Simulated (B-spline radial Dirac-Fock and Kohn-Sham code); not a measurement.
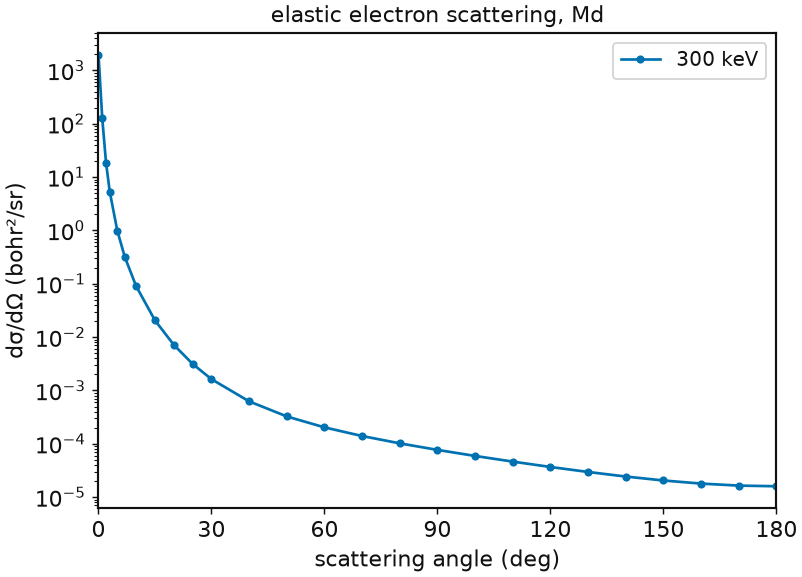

Differential cross section for elastic electron scattering against angle at 300 keV, computed at the marked angles. The figure is for atomic Md. Level of theory: Dirac partial waves in the static Dirac–Fock field with Furness–McCarthy exchange, no polarisation or absorption; calculated with a B-spline radial atomic code.

Describe what the figure shows.

At 300 keV the cross section is 1980 bohr²/sr at 0°, 7.7 × 10⁻⁵ at 90° and 1.6 × 10⁻⁵ at 180°, without a marked minimum on this grid; the integral is 0.622 bohr².
